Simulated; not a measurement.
# Simulated STM of W(110)-(2x1)-Cl, hollow site

Wanted: filled- and empty-state images of W(110)-(2x1)-Cl, hollow site.

Method: plane-wave DFT, PBE, built-in PAW, in the first sound run; inputs show where later runs differ.

**1. Set-up**

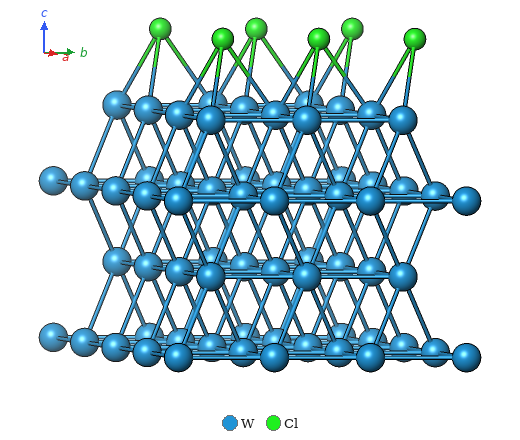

The cell as given, from the side, with the c axis up (tungsten blue, chlorine green). 2×3×1 cells are drawn. Some periodic images of atoms are drawn too.

The cell holds 9 atoms: 8 W and 1 Cl. Its edges and angles: a = 5.473 Å, b = 2.737 Å, c = 25.926 Å, α = 90.0°, β = 90.0°, γ = 70.5°. Vacuum lies along c.

**2. Relaxation**

The structure is relaxed first, because levels and dipoles at a surface follow the positions of the outer atoms.

The input, input.yaml:

```yaml
crystal:
  lattice:
    - [5.4732805519, 0.0, 0.0]
    - [0.9122134253, 2.5801291957, 0.0]
    - [0.0, 0.0, 25.9259188611]
  atoms:
    - { symbol: W, position: [0.0, 0.0, 0.3278572322] }
    - { symbol: W, position: [0.5, 0.0, 0.3278572322] }
    - { symbol: W, position: [0.25, 0.5, 0.4140434708] }
    - { symbol: W, position: [0.75, 0.5, 0.4140434708] }
    - { symbol: W, position: [0.0, 0.0, 0.5002297094] }
    - { symbol: W, position: [0.5, 0.0, 0.5002297094] }
    - { symbol: W, position: [0.25, 0.5, 0.586415948] }
    - { symbol: W, position: [0.75, 0.5, 0.586415948] }
    - { symbol: Cl, position: [0.42, 0.84, 0.6721427678] }
kpoints:
  mp_grid: { grid: [6, 11, 1] }
hamiltonian:
  xc: pbe
scf:
  occupations: { method: fermi_dirac, width: 0.1 }
  convergence: { dr2_threshold: 1.0e-08 }
efield:
  axis: 3
  dipole_correction: true
  ramp_position: 0.97
  ramp_width: 0.06
relax:
  f_tol: 0.015
  max_steps: 90
  constraints: [{ sites: [0, 1, 2, 3] }]
output:
  write_potential: true
  write_density: true
  volumetric_format: npy
```

Command:

```bash
dft run input.yaml --threads 4 --pin off --max-ram 6144MiB --backend cpu --events-out ev --progress --plain --runs-dir out
```

Numbers of over 12 decimals in the logs are rounded to 6 here.

The program printed:

```text
Engine: dft, aarch64-unknown-linux-gnu
Pseudopotentials: kind: paw
Pseudopotential: W, paw, valence charge 14, recommended cutoff 420 eV (normal), W.paw
Pseudopotential: Cl, paw, valence charge 7, recommended cutoff 420 eV (normal), Cl.paw
Functional definition: PBE
  parameter kappa = 0.804
  parameter beta = 0.066725
  exchange = pbe_x(kappa = kappa, mu = beta*pi^2/3)
  correlation = pbe_c(beta = beta)
Crystal: 9 atoms, lattice volume = 366.120 Å³
Basis set: ecut = 420 eV, 7219 PW (Γ), exchange–correlation on 80×40×360 points (8 copies of the dense FFT grid, shifted against one another)
Bands: 72, of which v1, the nominal top of the filled ones, is band 60 counted from 1 (59 counted from 0)
Symmetry: 1 space group operations
Space group: P1 (ITA 1), of the structure as read, at distance tolerance 7.2e-5 Å
k-points: 34 of 66 (time reversal used)
Non-local potential: W, projectors of the file, l = 0: 3, l = 1: 2, l = 2: 2, l = 3: 1
Non-local potential: Cl, projectors of the file, l = 0: 2, l = 1: 2, l = 2: 2
PAW form: soft (Blöchl's): semilocal exchange-correlation on the pseudo side does not see the compensation charge
PAW one-centre angular grid: W, 590 points (default); XC on 64 Gauss nodes
PAW one-centre angular grid: Cl, 110 points (default); XC on 64 Gauss nodes
Initial density: superposition of atomic densities (neutral atoms: chi_scale 0, normalization atom), corrected by the library's trained network
Initial wavefunctions: pseudopotential atomic-orbital guess
Functional: x = pbe(κ = 0.804, μ = 0.219515), c = pbe(β = 0.066725)
SCF iter   1: F=—  HF=-84154.104668 eV  |F-HF|=—  |Δ(HF+E_count)|=         —  Δρ=8.30e-3  dr2=2.90e0  ethr=1.77e-3  p=-0.013 e·Å  D=-6.29e-3 V/Å  ΔV_dip=0.16 eV  dr2_dipole=1.27e-1  V_vac-E_F(+/−)=5.23/5.07 eV  ⟨swp⟩=9.1  Hψ=11886  notcnv=0
efield: sawtooth ramp at fractional position 0.9700 (set: `efield.ramp_position`, or a place that a band, a saddle search or an elastic batch's reference lends), width 0.0600; the density the first Hamiltonian is built on has a dipole p = -0.013 e·Å; the dipole correction subtracts the counter field D = -6.29e-3 V/Å, which shifts the + side's vacuum level by +0.16 eV against the − side's; the planar-averaged density in the ramp window peaks in size at 2.2e-5 e/Å³
preconditioner: auto → LDOS  [metal: Δε(μ)=0.043 eV  Ē_g=5.312 eV  σ=0.100 eV  W_gap=0.11  n_scr=48 (ndim 8)  ℏωp=14.4 eV  f_vac=0.542  D(μ)=5.69/eV (n_scr^D=30)  β→1.0]
SCF iter   2: F=—  HF=-84154.004422 eV  |F-HF|=—  |Δ(HF+E_count)|=   1.00e-1  Δρ=4.06e-3  dr2=4.71e-1  ethr=1.77e-3  p=-0.015 e·Å  D=-7.44e-3 V/Å  ΔV_dip=0.19 eV  dr2_dipole=1.87e-5  V_vac-E_F(+/−)=5.10/4.90 eV  ⟨swp⟩=2.8  Hψ=3225  notcnv=0
SCF iter   3: F=—  HF=-84153.980160 eV  |F-HF|=—  |Δ(HF+E_count)|=   2.43e-2  Δρ=5.01e-4  dr2=2.46e-3  ethr=3.96e-4  p=-0.021 e·Å  D=-1.02e-2 V/Å  ΔV_dip=0.27 eV  dr2_dipole=5.85e-6  V_vac-E_F(+/−)=5.17/4.90 eV  ⟨swp⟩=2.2  Hψ=3040  notcnv=0
SCF iter   4: F=—  HF=-84153.981069 eV  |F-HF|=—  |Δ(HF+E_count)|=   9.08e-4  Δρ=2.22e-4  dr2=6.11e-4  ethr=2.06e-6  p=-0.020 e·Å  D=-1.00e-2 V/Å  ΔV_dip=0.26 eV  dr2_dipole=2.36e-7  V_vac-E_F(+/−)=5.16/4.90 eV  ⟨swp⟩=3.4  Hψ=5191  notcnv=0
SCF iter   5: F=—  HF=-84153.981074 eV  |F-HF|=—  |Δ(HF+E_count)|=   5.61e-6  Δρ=7.99e-5  dr2=4.60e-5  ethr=5.14e-7  p=-0.021 e·Å  D=-1.02e-2 V/Å  ΔV_dip=0.26 eV  dr2_dipole=1.32e-6  V_vac-E_F(+/−)=5.16/4.89 eV  ⟨swp⟩=2.0  Hψ=3364  notcnv=0
SCF iter   6: F=—  HF=-84153.981059 eV  |F-HF|=—  |Δ(HF+E_count)|=   1.51e-5  Δρ=3.66e-5  dr2=1.92e-5  ethr=3.87e-8  p=-0.021 e·Å  D=-1.02e-2 V/Å  ΔV_dip=0.26 eV  dr2_dipole=1.20e-8  V_vac-E_F(+/−)=5.16/4.89 eV  ⟨swp⟩=3.4  Hψ=5113  notcnv=0
SCF iter   7: F=—  HF=-84153.981056 eV  |F-HF|=—  |Δ(HF+E_count)|=   3.11e-6  Δρ=1.00e-5  dr2=1.16e-6  ethr=1.61e-8  p=-0.021 e·Å  D=-1.02e-2 V/Å  ΔV_dip=0.27 eV  dr2_dipole=8.61e-10  V_vac-E_F(+/−)=5.16/4.89 eV  ⟨swp⟩=2.1  Hψ=3262  notcnv=0
SCF iter   8: F=—  HF=-84153.980768 eV  |F-HF|=—  |Δ(HF+E_count)|=   2.88e-4  Δρ=4.03e-6  dr2=1.47e-7  ethr=9.71e-10  p=-0.021 e·Å  D=-1.02e-2 V/Å  ΔV_dip=0.27 eV  dr2_dipole=3.00e-9  V_vac-E_F(+/−)=5.16/4.89 eV  ⟨swp⟩=2.8  Hψ=4740  notcnv=0
SCF iter   9: F=-84153.980768 eV  HF=-84153.980768 eV  |F-HF|=1.29e-8  |Δ(HF+E_count)|=   8.15e-9  Δρ=1.16e-6  dr2=7.47e-9  ethr=8.40e-12  p=-0.021 e·Å  D=-1.03e-2 V/Å  ΔV_dip=0.27 eV  dr2_dipole=2.42e-11  V_vac-E_F(+/−)=5.16/4.89 eV  ⟨swp⟩=9.4  Hψ=20605  notcnv=0
SCF 1 converged in 9 iterations: F = -84153.980768 eV  dr2 = 7.47e-9
  greatest PAW one-centre occupation: 1.000 electrons in one spin orbital (limit 2), on the W atom at site 0 (counted from 0), in its partial waves of l = 0
relax step   1: F+E_penalty+E_count = -84153.98076847 eV  Δ(F+E_penalty+E_count) = +0.000e0 eV  max|allowed force component| = 1.671e0 eV/Å  Δτ_max = 0.0000 Å  (9 SCF iters, accepted)
Initial density: handed on by an earlier stage of this run
Initial wavefunctions: those handed on with the density
iter 1 solved again at ethr=6.00e-4 eV; its pass at ethr=3.10e-3 eV (dr2=7.14e-1 eV) is discarded
SCF iter   1: F=—  HF=-84154.416396 eV  |F-HF|=—  |Δ(HF+E_count)|=         —  Δρ=8.35e-3  dr2=7.10e-1  ethr=6.00e-4  p=-0.021 e·Å  D=-1.03e-2 V/Å  ΔV_dip=0.27 eV  dr2_dipole=1.30e-1  V_vac-E_F(+/−)=5.13/4.86 eV  ⟨swp⟩=2.0  Hψ=9186  notcnv=0
efield: sawtooth ramp at fractional position 0.9700 (set: `efield.ramp_position`, or a place that a band, a saddle search or an elastic batch's reference lends), width 0.0600; the density the first Hamiltonian is built on has a dipole p = -0.021 e·Å; the dipole correction subtracts the counter field D = -1.03e-2 V/Å, which shifts the + side's vacuum level by +0.27 eV against the − side's; the planar-averaged density in the ramp window peaks in size at 1.9e-6 e/Å³
preconditioner: auto → LDOS  [metal: Δε(μ)=0.018 eV  Ē_g=5.413 eV  σ=0.100 eV  W_gap=0.05  n_scr=48 (ndim 8)  ℏωp=14.4 eV  f_vac=0.547  D(μ)=5.80/eV (n_scr^D=30)  β→1.0]
SCF iter   2: F=—  HF=-84154.324075 eV  |F-HF|=—  |Δ(HF+E_count)|=   9.23e-2  Δρ=4.17e-3  dr2=1.23e-1  ethr=5.97e-4  p=0.047 e·Å  D=2.30e-2 V/Å  ΔV_dip=-0.60 eV  dr2_dipole=4.91e-4  V_vac-E_F(+/−)=4.29/4.89 eV  ⟨swp⟩=3.4  Hψ=4292  notcnv=0
SCF iter   3: F=—  HF=-84154.300140 eV  |F-HF|=—  |Δ(HF+E_count)|=   2.39e-2  Δρ=1.66e-3  dr2=2.89e-2  ethr=1.04e-4  p=0.033 e·Å  D=1.61e-2 V/Å  ΔV_dip=-0.42 eV  dr2_dipole=6.84e-4  V_vac-E_F(+/−)=4.48/4.90 eV  ⟨swp⟩=3.0  Hψ=4491  notcnv=0
[...]
SCF iter   7: F=—  HF=-84154.335253 eV  |F-HF|=—  |Δ(HF+E_count)|=   2.81e-4  Δρ=4.63e-6  dr2=1.27e-7  ethr=1.87e-9  p=0.057 e·Å  D=2.81e-2 V/Å  ΔV_dip=-0.73 eV  dr2_dipole=9.35e-9  V_vac-E_F(+/−)=4.17/4.90 eV  ⟨swp⟩=2.7  Hψ=4236  notcnv=0
SCF iter   8: F=—  HF=-84154.335253 eV  |F-HF|=—  |Δ(HF+E_count)|=   1.10e-7  Δρ=1.70e-6  dr2=1.18e-8  ethr=8.40e-12  p=0.057 e·Å  D=2.81e-2 V/Å  ΔV_dip=-0.73 eV  dr2_dipole=1.59e-9  V_vac-E_F(+/−)=4.17/4.90 eV  ⟨swp⟩=12.4  Hψ=20398  notcnv=0
SCF iter   9: F=-84154.335253 eV  HF=-84154.335253 eV  |F-HF|=4.13e-9  |Δ(HF+E_count)|=   4.65e-8  Δρ=5.39e-7  dr2=1.81e-9  ethr=8.40e-12  p=0.057 e·Å  D=2.81e-2 V/Å  ΔV_dip=-0.73 eV  dr2_dipole=3.42e-11  V_vac-E_F(+/−)=4.17/4.90 eV  ⟨swp⟩=11.2  Hψ=17534  notcnv=0
SCF 3 converged in 9 iterations: F = -84154.335253 eV  dr2 = 1.81e-9
relax step   3: F+E_penalty+E_count = -84154.33525293 eV  Δ(F+E_penalty+E_count) = -4.040e-2 eV  max|allowed force component| = 3.948e-1 eV/Å  Δτ_max = 0.1540 Å  (9 SCF iters, accepted)
[...]
relax step   4: F+E_penalty+E_count = -84154.35036387 eV  Δ(F+E_penalty+E_count) = -1.511e-2 eV  max|allowed force component| = 1.987e-1 eV/Å  Δτ_max = 0.0662 Å  (9 SCF iters, accepted)
[...]
relax step   5: F+E_penalty+E_count = -84154.35002032 eV  Δ(F+E_penalty+E_count) = +3.436e-4 eV  max|allowed force component| = 1.380e-1 eV/Å  Δτ_max = 0.1035 Å  (8 SCF iters, rejected (line search))
[...]
relax step   6: F+E_penalty+E_count = -84154.35620079 eV  Δ(F+E_penalty+E_count) = -5.837e-3 eV  max|allowed force component| = 5.871e-2 eV/Å  Δτ_max = 0.0325 Å  (7 SCF iters, accepted)
SCF iter   1: F=—  HF=-84154.357481 eV  |F-HF|=—  |Δ(HF+E_count)|=         —  Δρ=5.00e-4  dr2=1.04e-3  ethr=9.00e-6  p=0.054 e·Å  D=2.67e-2 V/Å  ΔV_dip=-0.69 eV  dr2_dipole=1.37e-4  V_vac-E_F(+/−)=4.21/4.90 eV  ⟨swp⟩=2.9  Hψ=4314  notcnv=0
efield: sawtooth ramp at fractional position 0.9700 (set: `efield.ramp_position`, or a place that a band, a saddle search or an elastic batch's reference lends), width 0.0600; the density the first Hamiltonian is built on has a dipole p = 0.054 e·Å; the dipole correction subtracts the counter field D = 2.67e-2 V/Å, which shifts the + side's vacuum level by -0.69 eV against the − side's; the planar-averaged density in the ramp window peaks in size at 1.8e-6 e/Å³
preconditioner: auto → LDOS  [metal: Δε(μ)=0.005 eV  Ē_g=5.550 eV  σ=0.100 eV  W_gap=0.01  n_scr=48 (ndim 8)  ℏωp=14.4 eV  f_vac=0.549  D(μ)=5.64/eV (n_scr^D=30)  β→1.0]
SCF iter   2: F=—  HF=-84154.357332 eV  |F-HF|=—  |Δ(HF+E_count)|=   1.49e-4  Δρ=1.74e-4  dr2=2.43e-4  ethr=8.74e-7  p=0.055 e·Å  D=2.73e-2 V/Å  ΔV_dip=-0.71 eV  dr2_dipole=1.13e-6  V_vac-E_F(+/−)=4.19/4.90 eV  ⟨swp⟩=3.3  Hψ=5094  notcnv=0
SCF iter   3: F=—  HF=-84154.357301 eV  |F-HF|=—  |Δ(HF+E_count)|=   3.09e-5  Δρ=6.95e-5  dr2=5.43e-5  ethr=2.04e-7  p=0.055 e·Å  D=2.73e-2 V/Å  ΔV_dip=-0.71 eV  dr2_dipole=7.02e-7  V_vac-E_F(+/−)=4.19/4.90 eV  ⟨swp⟩=2.2  Hψ=4308  notcnv=0
SCF iter   4: F=—  HF=-84154.357277 eV  |F-HF|=—  |Δ(HF+E_count)|=   2.36e-5  Δρ=1.50e-5  dr2=2.04e-6  ethr=4.57e-8  p=0.055 e·Å  D=2.73e-2 V/Å  ΔV_dip=-0.71 eV  dr2_dipole=1.64e-7  V_vac-E_F(+/−)=4.19/4.90 eV  ⟨swp⟩=3.0  Hψ=4560  notcnv=0
SCF iter   5: F=—  HF=-84154.356995 eV  |F-HF|=—  |Δ(HF+E_count)|=   2.82e-4  Δρ=4.88e-6  dr2=2.08e-7  ethr=1.71e-9  p=0.055 e·Å  D=2.73e-2 V/Å  ΔV_dip=-0.71 eV  dr2_dipole=2.71e-8  V_vac-E_F(+/−)=4.19/4.90 eV  ⟨swp⟩=2.4  Hψ=4067  notcnv=0
SCF iter   6: F=—  HF=-84154.356995 eV  |F-HF|=—  |Δ(HF+E_count)|=   1.85e-7  Δρ=1.77e-6  dr2=2.99e-8  ethr=1.74e-10  p=0.055 e·Å  D=2.73e-2 V/Å  ΔV_dip=-0.71 eV  dr2_dipole=9.52e-10  V_vac-E_F(+/−)=4.19/4.90 eV  ⟨swp⟩=2.9  Hψ=4578  notcnv=0
SCF iter   7: F=-84154.356995 eV  HF=-84154.356995 eV  |F-HF|=5.47e-9  |Δ(HF+E_count)|=   1.52e-8  Δρ=4.04e-7  dr2=8.37e-10  ethr=8.40e-12  p=0.055 e·Å  D=2.73e-2 V/Å  ΔV_dip=-0.71 eV  dr2_dipole=7.71e-12  V_vac-E_F(+/−)=4.19/4.90 eV  ⟨swp⟩=11.7  Hψ=18565  notcnv=0
SCF 7 converged in 7 iterations: F = -84154.356995 eV  dr2 = 8.37e-10
relax step   7: F+E_penalty+E_count = -84154.35699494 eV  Δ(F+E_penalty+E_count) = -7.942e-4 eV  max|allowed force component| = 4.386e-3 eV/Å  Δτ_max = 0.0118 Å  (7 SCF iters, accepted)
NSCF: frozen V_eff on 34 k-points
the band table was solved once a step of the walk had ended and its energy, with any forces and stress, was formed, with the checks that follow a solve (11725 applications of the Hamiltonian). They found nothing against the state; the energy, forces and stress were not computed again (output.eigenvalues in the input reference)
SCF converged after 7 iterations
Free energy (F): -84154.356995 eV
Harris-Foulkes:  -84154.356995 eV  (|F-HF|=5.47e-9)
Internal energy: -84154.172210 eV  (E = F + TS)
E sigma→0 (E₀):  -84154.264602 eV
Entropy (-TS):   -0.184785 eV (-20.532 meV/atom)
Fermi energy:    5.549223 eV
Dipole field:    D = 0.027335 V/Å  (p = 0.055307 e·Å, saw-weighted, corrected)
Work function:   Φ+ = 4.1894 eV   Φ− = 4.8981 eV
Levels:          The Fermi level and band energies are counted from a zero that moves with the ramp; work functions are not
--- Per-component energies (eV) ---
  E_band       = -2574.324245
  E_kinetic    = 3753.677198
  E_local      = -161623.733722  (includes V_loc(G=0)·N_el)
  E_nonlocal   = 36.995142
  E_hartree    = 79138.867179
  E_xc         = -2236.938793
  E_vxc        = -2024.909550  (∫ρ·V_xc dr)
  E_paw        = -69159.345776  (= ΣΔE_a)
  E_vpaw       = -996.654200  (= ΣTr[D̂ρ^β])
  E_aug_tail   = -0.000379  (compensation charges beyond the density's cutoff)
  E_efield     = 0.000756  (sawtooth field / dipole correction)
  E_vefield    = 2.569229  (∫n·V_field dr)
  E_ewald      = 65936.306186
  E_smearing   = -0.184785  (= −TS)
  E_closure    = -0.000000  (closes the sum)
  Σ components = -84154.356995   (vs F -84154.356995, Δ=0.00e0)
--- Forces (eV/Å), atoms counted from 1 ---
  atom   1  W     -0.00858576     0.00515729     0.41122798
  atom   2  W     -0.01915158    -0.01628491     0.33476972
  atom   3  W      0.05542362     0.04619570    -0.36712480
  atom   4  W     -0.02429531    -0.03525739    -0.38199817
  atom   5  W     -0.00342010     0.00085699     0.00060384
  atom   6  W      0.00102996     0.00218718     0.00086571
  atom   7  W     -0.00272054     0.00165819    -0.00055577
  atom   8  W      0.00154385    -0.00438556     0.00322265
  atom   9  Cl     0.00018102    -0.00012972    -0.00101170
  max |Σ_I F_I| component: 5.16e-6 eV/Å
--- Band table (eV; the first three rows and the last of 34) ---
  k-point 0: bands = [... 56 lower, 4.4990, 4.9063, 5.4228, 6.0496, 6.3191, 6.3640, 7.2373, 7.3674, ... 8 higher]
  k-point 1: bands = [... 56 lower, 4.4836, 4.8834, 5.1979, 5.4926, 5.6758, 6.5063, 6.6880, 6.9268, ... 8 higher]
  k-point 2: bands = [... 56 lower, 4.2114, 4.4706, 4.5755, 5.1150, 5.5836, 6.0062, 6.1305, 6.8161, ... 8 higher]
  k-point 33: bands = [... 56 lower, 4.6348, 4.8053, 4.8787, 5.3829, 5.5965, 5.8978, 6.1017, 6.7466, ... 8 higher]
--- Relaxed structure (7 steps of the walk, 6 accepted, 0 SCFs on fresh bases) ---
  F+E_penalty+E_count = -84154.35699494 eV   max|allowed force component| = 4.386e-3 eV/Å
  atoms:
    - { symbol: W, position: [0.0, 0.0, 0.3278572322] }
    - { symbol: W, position: [0.5, 0.0, 0.3278572322] }
    - { symbol: W, position: [0.250000, 0.500000, 0.414043] }
    - { symbol: W, position: [0.750000, 0.500000, 0.414043] }
    - { symbol: W, position: [0.00176751, 0.00263193, 0.501010] }
    - { symbol: W, position: [0.499912, 0.00257073, 0.501963] }
    - { symbol: W, position: [0.245595, 0.491355, 0.587972] }
    - { symbol: W, position: [0.759528, 0.529778, 0.586215] }
    - { symbol: Cl, position: [0.444480, 0.807908, 0.660473] }
```

Elapsed: 4.9 min, on 4 threads of Arm Neoverse N1, shared host; peak memory 1.2 GiB.

This run has no spin polarisation although its electron count is odd.

Step by step:

| step | energy less that of the first step (eV) | largest force component (eV/Å) |
| --- | --- | --- |
| 1 | 0.0000 | 1.6706 |
| 2 | -0.3141 | 0.4878 |
| 3 | -0.3545 | 0.3948 |
| 4 | -0.3696 | 0.1987 |
| 5 | -0.3693 | 0.1380 |
| 6 | -0.3754 | 0.0587 |
| 7 | -0.3762 | 0.0044 |

Relaxation step 5 was tried and not accepted.

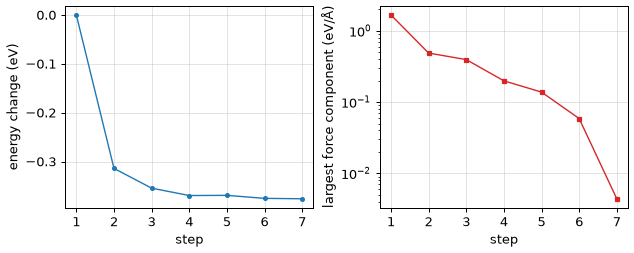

Energy and largest force along the relaxation.

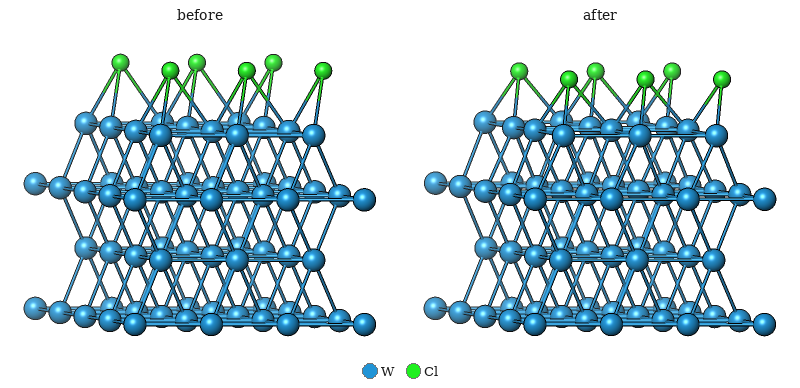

Before and after, at one scale.

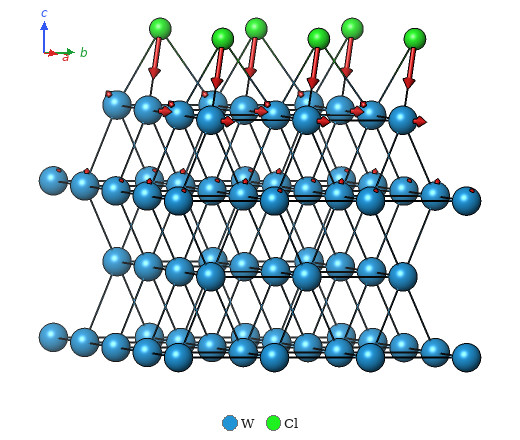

Displacements in the relaxation, exaggerated; the longest in the cell stands for 0.33 Å. 2×3×1 cells are drawn. Some periodic images of atoms are drawn too.

The atoms that moved most (Å):

| atom | dx | dy | dz | length |
| --- | --- | --- | --- | --- |
| Cl9 | 0.105 | -0.083 | -0.303 | 0.331 |
| W8 | 0.079 | 0.077 | -0.005 | 0.111 |
| W7 | -0.032 | -0.022 | 0.040 | 0.056 |
| W6 | 0.002 | 0.007 | 0.045 | 0.045 |
| W5 | 0.012 | 0.007 | 0.020 | 0.025 |

This step gave:

```
energy at zero smearing        : -84154.2646 eV
work function, upper face      : 4.189 eV
work function, lower face      : 4.898 eV
dipole along the normal        : 0.05531 e·Å
step between the vacuum levels : -0.7087 eV
```

The relaxation took 7 steps and lowered the energy by 0.38 eV; the largest force on the free atoms ends at 0.0044 eV/Å.

The work function of the upper face is 4.19 eV.

(Part 1 of 3 ends here.)

[Logs are printed without paths, hosts, clocks, repeated set-up lines and the standing remarks that a program may print on its own settings, such as how far it seeks lower states.]

[Hosts, paths, dates, database ids (printed as entryN), source tags and the programs' standing remarks are cut or masked in the printed files.]
